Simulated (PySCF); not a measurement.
## Run report: Si3H6SClOF, geometry relaxation

System: Si3H6SClOF, SMILES F[Si](Cl)(O[SiH3])S[SiH3].
Method: PBE0-D3(BJ)/def2-SVP geometry optimisation, gas phase (PySCF 2.14.0).

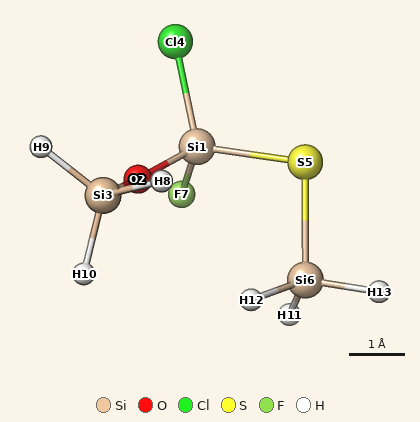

The structure as given in the input (ball-and-stick view, seen at a tilt; atoms are numbered from 1 in the order of the input). Bond lengths as drawn: Cl–Si 1.99 Å, F–Si 1.60 Å, H–Si 1.43 to 1.50 Å, O–Si 1.61 to 1.63 Å and S–Si 2.09 to 2.16 Å.

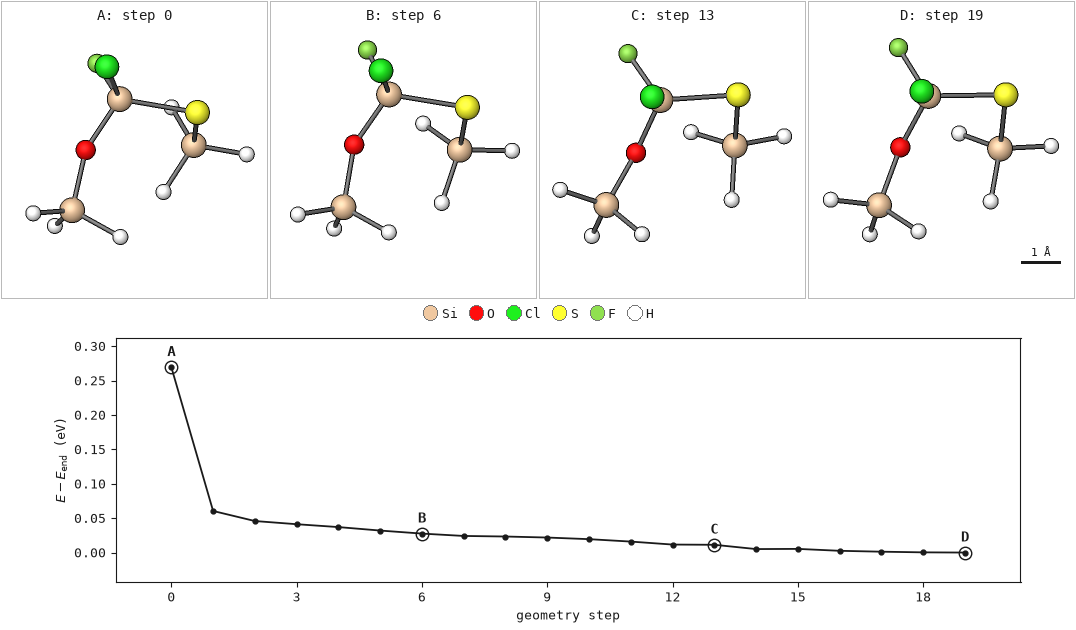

Frames of the relaxation (ball-and-stick view, seen at a tilt) above the curves, on which the letters mark them (steps are counted from 0).

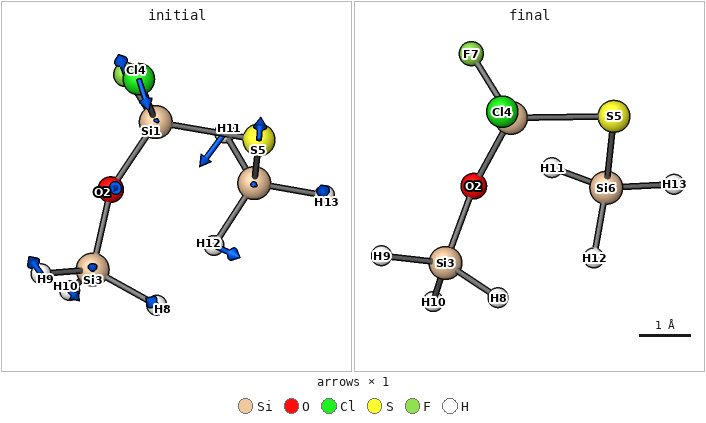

Before (left) and after (right) the relaxation, at one scale (ball-and-stick view, seen at a tilt). The blue arrows give the displacements, at true length. After 19 geometry steps the energy has fallen by 0.269 eV. The largest force component goes from 1.1 to 0.008 eV/Å. H11 moves most after the best rigid fit: 0.85 Å. Largest moves by element: H 0.85 Å, Cl 0.71 Å, F 0.67 Å, S 0.53 Å, O 0.47 Å, Si 0.21 Å. Among the contacts that change: Si6–H13 1.429 → 1.489 Å, Si1–Cl4 1.994 → 2.044 Å, O2–Si3 1.627 → 1.676 Å, Si3–H9 1.448 → 1.489 Å. Among the angles that change: Si1–O2–Si3 155.7° → 143.6°, O2–Si1–F7 102.1° → 107.6°, H9–Si3–H10 114.4° → 110.6°. (Atoms are counted from 1 in the order of the input.)

These pictures come from the run below.

## The input
```
{"job": {"xc": "PBE0", "basis": "def2-SVP", "d3": "d3bj", "grid": 2, "kind": "geom", "shake": 0.01}, "charge": 0, "multiplicity": 1}
Si    -0.816767    -0.161786    -1.367701
O     -0.948047     0.830327    -0.109417
Si    -0.472807     2.012810     0.902157
Cl    -1.408461     0.756857    -3.035158
S      1.102969    -0.970899    -1.552667
Si     1.312333    -1.877972     0.399247
F     -1.863505    -1.309154    -1.000114
H      0.993756     2.225458     0.687279
H     -1.251565     3.187369     0.571213
H     -0.750103     1.453438     2.236523
H      0.264719    -2.889767     0.568407
H      1.226572    -0.832840     1.418137
H      2.621117    -2.441212     0.289499
```

The first line tells a small driver script what to run in PySCF; the rest is the geometry in Å.

Launched with:
```bash
OMP_NUM_THREADS=1 python <driver script> task.json out
```

## Log
```
step   0  E = -1904.28169830  max force = 0.021781
step   1  E = -1904.28937869  max force = 0.009106
step   2  E = -1904.28991615  max force = 0.005024
step   3  E = -1904.29008565  max force = 0.001198
step   4  E = -1904.29023915  max force = 0.002613
step   5  E = -1904.29042468  max force = 0.005584
step   6  E = -1904.29058662  max force = 0.004636
step   7  E = -1904.29071258  max force = 0.001635
step   8  E = -1904.29074280  max force = 0.001179
step   9  E = -1904.29079757  max force = 0.003030
step  10  E = -1904.29088417  max force = 0.004841
step  11  E = -1904.29101351  max force = 0.005454
step  12  E = -1904.29117259  max force = 0.003464
step  13  E = -1904.29118452  max force = 0.002920
step  14  E = -1904.29141365  max force = 0.002550
step  15  E = -1904.29140386  max force = 0.000678
step  16  E = -1904.29150574  max force = 0.001003
step  17  E = -1904.29155369  max force = 0.000740
step  18  E = -1904.29158874  max force = 0.000243
step  19  E = -1904.29159969  max force = 0.000155
optimisation converged
```

## Trajectory as extended XYZ (Å, eV, eV/Å), 8 of the 20 frames kept, from step=0 to step=19
```
13
Properties=species:S:1:pos:R:3:forces:R:3 step=0 energy=-51818.14438
Si   -0.8168   -0.1618   -1.3677    0.1488  -0.2894   0.7553
O    -0.9480    0.8303   -0.1094   -0.2585  -0.4084  -0.5107
Si   -0.4728    2.0128    0.9022    0.8106  -0.1921   0.3619
Cl   -1.4085    0.7569   -3.0352   -0.1596   0.3618  -0.8999
S     1.1030   -0.9709   -1.5527    0.2488   0.0320  -0.3799
Si    1.3123   -1.8780    0.3992   -0.8297   0.5073  -0.6381
F    -1.8635   -1.3092   -1.0001   -0.4471  -0.6713  -0.1625
H     0.9938    2.2255    0.6873   -0.0593   0.1776   0.1622
H    -1.2516    3.1874    0.5712   -0.3445   0.8212   0.0367
H    -0.7501    1.4534    2.2365    0.0213   0.2339   0.4688
H     0.2647   -2.8898    0.5684   -0.2561  -0.3159   0.1879
H     1.2266   -0.8328    1.4181    0.0053   0.2956   0.4981
H     2.6211   -2.4412    0.2895    1.1200  -0.5522   0.1202
13
Properties=species:S:1:pos:R:3:forces:R:3 step=3 energy=-51818.37262
Si   -1.2504    0.0260   -1.6525    0.0292  -0.0039  -0.0578
O    -1.3670    0.9877   -0.3563   -0.0504  -0.0208   0.0616
Si   -0.8331    2.1502    0.7101    0.0312   0.0136  -0.0285
Cl   -1.8170    1.0045   -3.3487    0.0154  -0.0053   0.0174
S     0.7111   -0.7022   -1.9464   -0.0038  -0.0049  -0.0088
Si    1.0604   -1.5135    0.0289    0.0166   0.0121  -0.0028
F    -2.2817   -1.1849   -1.4139   -0.0207  -0.0231  -0.0228
H     0.6245    2.3822    0.4954   -0.0015   0.0154   0.0074
H    -1.5957    3.4056    0.4688    0.0033   0.0085   0.0093
H    -1.0764    1.6504    2.0902    0.0052   0.0072   0.0176
H     0.0024   -2.4995    0.3842   -0.0064   0.0020   0.0040
H     1.0884   -0.4257    1.0502    0.0094  -0.0056   0.0038
H     2.3959   -2.1675   -0.0560   -0.0275   0.0049  -0.0004
13
Properties=species:S:1:pos:R:3:forces:R:3 step=5 energy=-51818.38184
Si   -1.2503    0.0270   -1.7038    0.0333  -0.1085   0.2871
O    -1.3888    0.9176   -0.3518    0.0150  -0.1259  -0.0408
Si   -0.8173    2.0627    0.7138    0.0439   0.0907  -0.0008
Cl   -1.7226    1.1161   -3.3454   -0.0385   0.1139  -0.2016
S     0.6917   -0.7637   -1.9527    0.0116   0.0306  -0.0530
Si    1.0337   -1.4434    0.0715    0.0172  -0.0310  -0.0304
F    -2.3300   -1.1579   -1.5700   -0.0230   0.0042  -0.0284
H     0.5969    2.4010    0.3799   -0.0046  -0.0060  -0.0064
H    -1.6665    3.2801    0.5999   -0.0090  -0.0017   0.0286
H    -0.8918    1.4884    2.0847   -0.0131   0.0180   0.0135
H    -0.1202   -2.2525    0.5531   -0.0075   0.0043   0.0062
H     1.2573   -0.2922    0.9927   -0.0032   0.0073   0.0050
H     2.2694   -2.2697   -0.0177   -0.0222   0.0042   0.0209
13
Properties=species:S:1:pos:R:3:forces:R:3 step=8 energy=-51818.39050
Si   -1.2310    0.0215   -1.6962   -0.0348   0.0470  -0.0475
O    -1.3700    0.8578   -0.3099    0.0522  -0.0606   0.0440
Si   -0.8003    2.0535    0.7096   -0.0298   0.0258  -0.0193
Cl   -1.6514    1.1973   -3.3104    0.0028  -0.0143   0.0210
S     0.6982   -0.7923   -1.9628   -0.0060  -0.0046   0.0072
Si    1.0049   -1.4501    0.0761   -0.0061   0.0077   0.0119
F    -2.3432   -1.1393   -1.6424    0.0030   0.0106   0.0088
H     0.5232    2.5374    0.2217    0.0047  -0.0056  -0.0005
H    -1.7821    3.1720    0.7267    0.0038   0.0020  -0.0099
H    -0.6639    1.4701    2.0723   -0.0009  -0.0020  -0.0047
H    -0.2186   -2.1251    0.5926    0.0023  -0.0024  -0.0019
H     1.3435   -0.2940    0.9563    0.0017   0.0005  -0.0036
H     2.1521   -2.3953    0.0205    0.0070  -0.0040  -0.0056
13
Properties=species:S:1:pos:R:3:forces:R:3 step=11 energy=-51818.39786
Si   -1.2542    0.0070   -1.6120    0.0021   0.1236  -0.2804
O    -1.2772    0.7540   -0.1718    0.0266   0.0898   0.1556
Si   -0.7770    2.1046    0.6837   -0.0335  -0.0724  -0.0383
Cl   -1.6683    1.3110   -3.1401    0.0238  -0.0959   0.1418
S     0.6196   -0.8799   -1.9986   -0.0239  -0.0703   0.0452
Si    1.0117   -1.5191    0.0371    0.0188   0.0119  -0.0310
F    -2.4369   -1.0791   -1.5755   -0.0218  -0.0738  -0.0207
H     0.4623    2.6451    0.0558    0.0007   0.0315   0.0140
H    -1.8661    3.1181    0.6622    0.0141   0.0294  -0.0106
H    -0.5063    1.6671    2.0787    0.0121   0.0069   0.0165
H    -0.2170   -2.1071    0.6387    0.0033  -0.0034   0.0084
H     1.4808   -0.3659    0.8583   -0.0060  -0.0063   0.0143
H     2.0901   -2.5423   -0.0623   -0.0164   0.0290  -0.0146
13
Properties=species:S:1:pos:R:3:forces:R:3 step=14 energy=-51818.40875
Si   -1.3133   -0.0033   -1.4891    0.0335  -0.0528   0.1311
O    -1.0555    0.6888   -0.0331   -0.0147  -0.0021  -0.0915
Si   -0.7544    2.1865    0.6584    0.0110   0.0055   0.0229
Cl   -1.6660    1.4164   -2.9113   -0.0101   0.0517  -0.0468
S     0.3367   -1.1855   -2.0514   -0.0188  -0.0124   0.0123
Si    1.0513   -1.6369   -0.0536    0.0131   0.0159  -0.0213
F    -2.6497   -0.8903   -1.3631    0.0039   0.0007  -0.0289
H     0.4738    2.7770    0.0539    0.0017  -0.0090  -0.0018
H    -1.9148    3.0903    0.4237   -0.0054  -0.0072   0.0101
H    -0.5533    1.9550    2.1134   -0.0039   0.0047  -0.0004
H    -0.0547   -2.1359    0.8085   -0.0060   0.0024   0.0058
H     1.6944   -0.4440    0.5655   -0.0042   0.0015   0.0041
H     2.0669   -2.7047   -0.2677   -0.0003   0.0012   0.0044
13
Properties=species:S:1:pos:R:3:forces:R:3 step=16 energy=-51818.41126
Si   -1.3150   -0.0095   -1.5351   -0.0062  -0.0134   0.0516
O    -1.1287    0.6853   -0.0718    0.0003  -0.0169  -0.0392
Si   -0.7521    2.1406    0.6700   -0.0060  -0.0005   0.0044
Cl   -1.6476    1.4049   -2.9700    0.0002   0.0243  -0.0157
S     0.3793   -1.1534   -2.0422   -0.0035  -0.0202  -0.0021
Si    1.0419   -1.5810   -0.0229   -0.0056   0.0135   0.0005
F    -2.6338   -0.9282   -1.4654    0.0249   0.0244  -0.0056
H     0.4864    2.7028    0.0595   -0.0007  -0.0027  -0.0009
H    -1.8825    3.0944    0.4962   -0.0015  -0.0016   0.0039
H    -0.5306    1.8504    2.1117   -0.0034  -0.0063  -0.0036
H    -0.0822   -2.0872    0.8117    0.0016  -0.0036   0.0009
H     1.6455   -0.3724    0.6068   -0.0034   0.0032   0.0038
H     2.0808   -2.6333   -0.1944    0.0032  -0.0003   0.0020
13
Properties=species:S:1:pos:R:3:forces:R:3 step=19 energy=-51818.41381
Si   -1.3226   -0.0174   -1.5781    0.0035   0.0018  -0.0031
O    -1.1497    0.6627   -0.1083    0.0075   0.0036   0.0015
Si   -0.7473    2.0850    0.6813   -0.0036   0.0040   0.0042
Cl   -1.5564    1.4215   -3.0104    0.0031  -0.0016  -0.0026
S     0.3319   -1.2418   -2.0297   -0.0008   0.0003  -0.0008
Si    1.0304   -1.5261    0.0020    0.0038   0.0006   0.0042
F    -2.6797   -0.8788   -1.5572   -0.0080  -0.0065  -0.0020
H     0.4815    2.6628    0.0662   -0.0030   0.0014   0.0010
H    -1.8750    3.0511    0.5718   -0.0034  -0.0020  -0.0003
H    -0.4971    1.7335    2.1046   -0.0011   0.0006   0.0002
H    -0.0626   -2.0119    0.8882    0.0003  -0.0023  -0.0028
H     1.6132   -0.2677    0.5495   -0.0007  -0.0012  -0.0007
H     2.0948   -2.5593   -0.1257    0.0024   0.0013   0.0012
```

## Summary

- outcome: converged
- total energy: −1904.291600 hartree
- dipole moment: 2.62 D
- point group: C1
- hardware: 1 CPU thread, shared host
- wall time: 4.8 min
- peak memory: 0.78 GiB

Hardware used: one thread of Arm Neoverse V1. The machine was shared with other jobs.
